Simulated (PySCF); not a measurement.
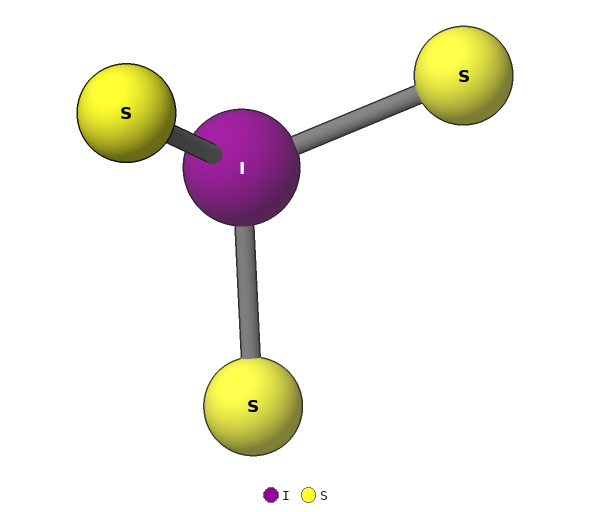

Rendered structure (ball-and-stick style).

Charge −1, singlet. The computed structure is the end point of a B3LYP/def2-SVPD with core potentials optimisation.

**Count the atoms of each element.**

S3I(-), 4 atoms: 3 sulfur and 1 iodine.

**Which point group does it belong to?**

C3v.

**How many bonds of each kind are drawn?**

3 I–S. Sticks follow a distance rule.

**How many sets of symmetry-equivalent atoms are there?**

2: 1 I, 3 S.

The parts below concern this one geometry. Atoms keep their numbers from picture to picture.

## Electronic properties

Properties computed with RKS-based B3LYP, I def2-SVPD with ECP28, S def2-SVPD; scalar-relativistic core potentials; density fitting (PySCF 2.14.0).

**What is the mean static polarisability?**

142.8 bohr³.

**What is the ideal-gas entropy at 298 K (rigid rotor, harmonic)?**

339.5 J/(mol K).

**What is the HOMO energy (Kohn–Sham orbital)?**

−2.36 eV.

**What is the harmonic zero-point energy?**

8.6 kJ/mol.

## Thermal motion

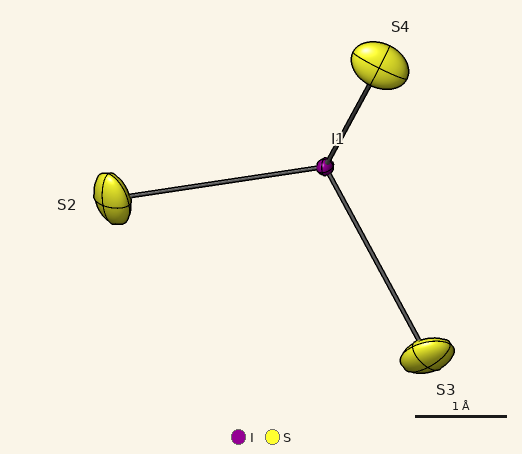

Displacement ellipsoids at the 50 % level, enlarged 3 times, from the internal vibrations of the free molecule (harmonic, no overall translation or rotation; no half-axis is drawn under 0.075 Å). Vibrations computed with RKS-based B3LYP, I def2-SVPD with ECP28, S def2-SVPD; scalar-relativistic core potentials; density fitting (PySCF 2.14.0). Temperature: 200 K.

Give the displacement parameters, one line for each set of equivalent atoms.

```json
{"atom": "I1", "U_eq (Å²)": "0.00049", "rms amplitudes (Å)": "0.020, 0.020, 0.025"}
{"atom": "S2, S3, S4", "U_eq (Å²)": "0.0030", "rms amplitudes (Å)": "0.033, 0.053, 0.071"}
```

## Charges

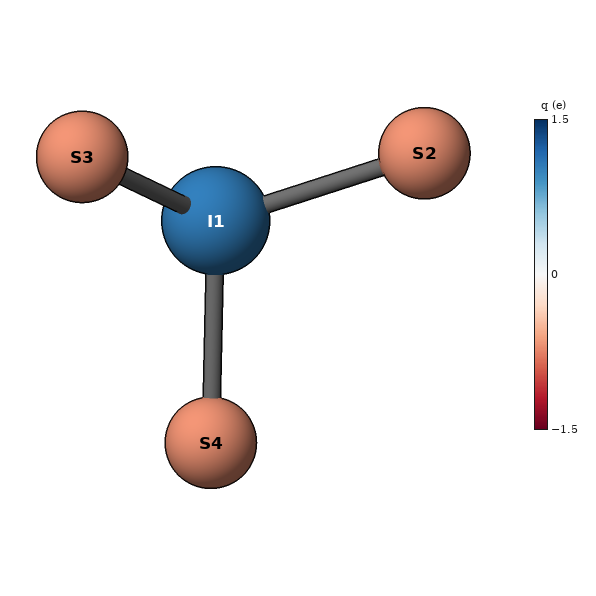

Atoms are coloured by their atomic polar tensor charges. Properties computed with RKS-based B3LYP, I def2-SVPD with ECP28, S def2-SVPD; scalar-relativistic core potentials; density fitting (PySCF 2.14.0).

List the atomic polar tensor charges.

| atom | value (e) |
| --- | --- |
| I1 | 1.05 |
| S2 | −0.68 |
| S3 | −0.68 |
| S4 | −0.68 |

Timing: the PySCF run behind this (4 atoms in its input) needed 23 s of wall time on 4 threads (processor not recorded).
